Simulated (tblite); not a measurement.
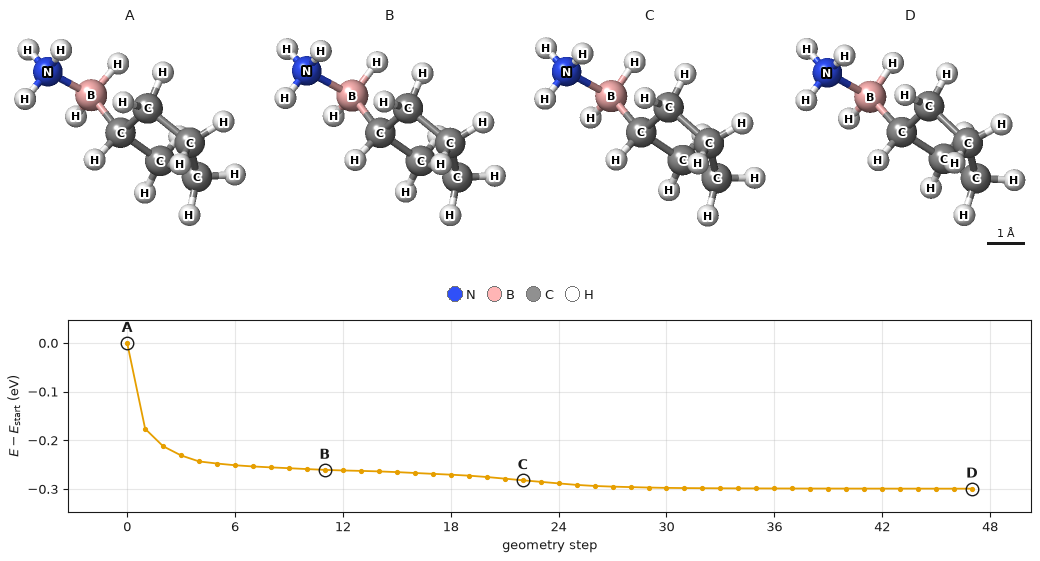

Frames of a relaxation of C₅H₁₄BN, marked on the history of the run. Style: ball-and-stick. Shown from a free direction.

These are results of tblite 0.8.0, GFN2-xTB geometry optimisation, gas phase, not measurements. 

### What happens along the run?

After 47 geometry steps the energy has fallen by 0.299 eV. The largest moves after the best rigid fit, 0.25 Å, are those of H atoms. By element the largest moves are H 0.25 Å, B 0.13 Å, C 0.12 Å, N 0.10 Å. Some distances before and after: B–N 1.542 → 1.655 Å, H–N 1.054 → 1.014 Å, C–H 1.118 → 1.092 Å, B–C 1.601 → 1.628 Å. Among the angles between lasting bonds that change: N–B–C 111.7° → 104.8°, H–B–H 107.3° → 113.3°, N–B–H 109.3° → 105.4°. From step 0 to 11: the B atom moves most (0.09 Å), energy −0.260 eV. From step 11 to 22: an H atom moves most (0.13 Å), energy −0.021 eV. From step 22 to 47: H atoms move most (0.10 Å), energy −0.017 eV.

```csv
step,"E − E(0), eV"
0,0.0000
1,-0.1761
2,-0.2120
3,-0.2309
4,-0.2432
5,-0.2475
6,-0.2510
7,-0.2535
8,-0.2554
9,-0.2570
10,-0.2588
12,-0.2617
14,-0.2636
16,-0.2668
18,-0.2703
20,-0.2751
22,-0.2819
24,-0.2883
26,-0.2935
28,-0.2959
29,-0.2968
31,-0.2979
33,-0.2983
35,-0.2986
37,-0.2987
39,-0.2988
41,-0.2989
43,-0.2990
45,-0.2990
47,-0.2991
```

The GFN2-xTB geometry optimisation behind this (21 atoms in its input) took 0.48 s on one thread of Arm Neoverse N1, with a peak memory of 0.18 GiB. The host was shared, so the time is rough.
